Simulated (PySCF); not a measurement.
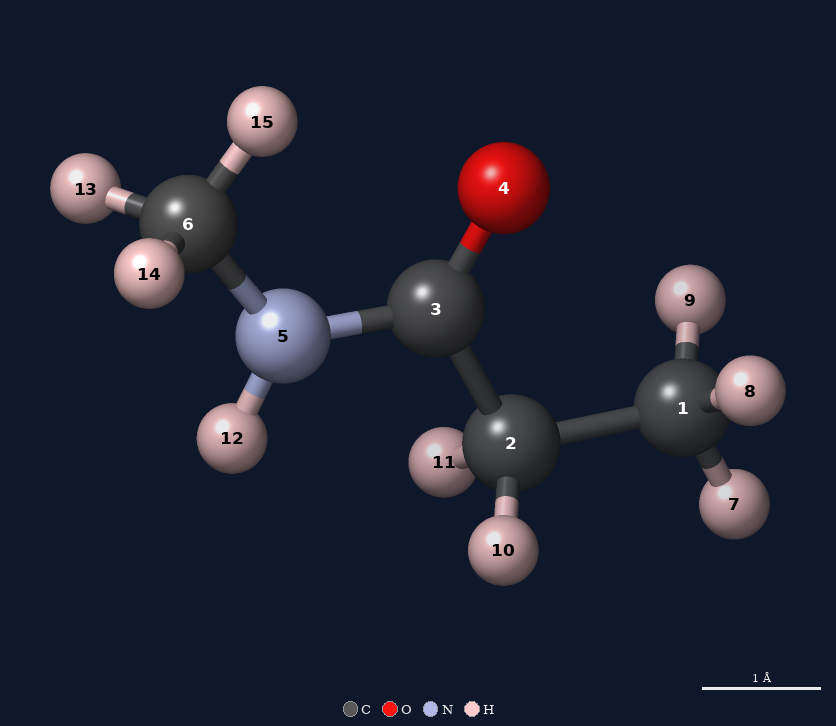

The atoms are numbered. Computed geometry: GFN2-xTB optimisation. No frequency run is at hand to confirm it as a minimum.

Give the bond lengths.

```tsv
bond	length (Å)	order
C1–C2	1.522	single
C1–H7	1.087	single
C1–H8	1.087	single
C1–H9	1.087	single
C2–C3	1.523	single
C2–H10	1.093	single
C2–H11	1.093	single
C3–O4	1.211	double
C3–N5	1.356	single
N5–C6	1.442	single
N5–H12	1.007	single
C6–H13	1.092	single
C6–H14	1.092	single
C6–H15	1.089	single
```

Timing: the TDDFT B3LYP/def2-SVPD run behind this (15 atoms in its input) took 25 s on one thread (processor not recorded).
